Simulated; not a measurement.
# YI₃ bilayer: electron bands in an electric field

YI₃ bilayer, a = 7.455 Å in the plane. Computed with PBE (a plane-wave cutoff of 420 eV and 6 × 6 × 1 k-points). The field stands at right angles to the layer. Each panel has its zero at its own valence-band top.

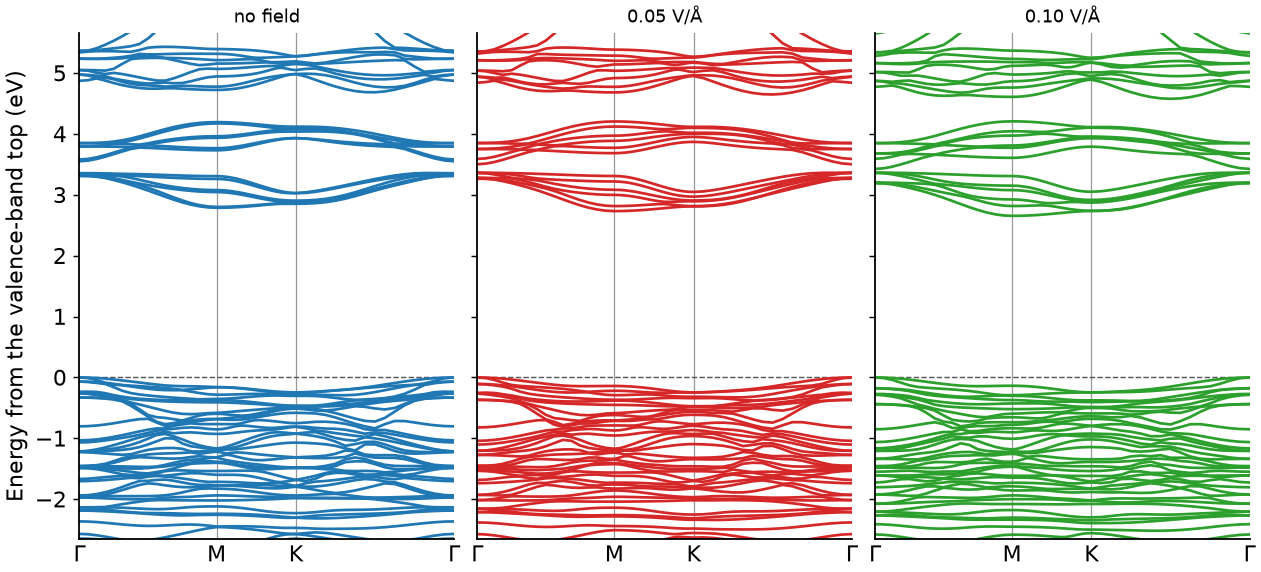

| field | gap on the path (eV) | smallest vertical gap (eV) | valence top | conduction bottom |
| --- | --- | --- | --- | --- |
| no field | 2.79 | 2.95 | Γ | M |
| 0.05 V/Å | 2.73 | 2.87 | Γ | M |
| 0.10 V/Å | 2.65 | 2.79 | Γ | M |

The gap on this path is largest with no field, 2.79 eV, and smallest with 0.10 V/Å, 2.65 eV. Gaps from PBE tend to fall short of measured ones, often by a third or more. Spin–orbit coupling is left out.

Run times and hardware (PBE-D3(BJ), YI3, 16 atoms, k-mesh 6×6×1, cutoff 420 eV), all on 4 threads of Intel Xeon Platinum 8259CL at 2.50GHz (Skylake/Cascade Lake), shared host:

| run | runs | wall time |
| --- | --- | --- |
| SCF, bands and DOS | 1 | 3.5 min |
| SCF and bands | 2 | 2.9 min each |
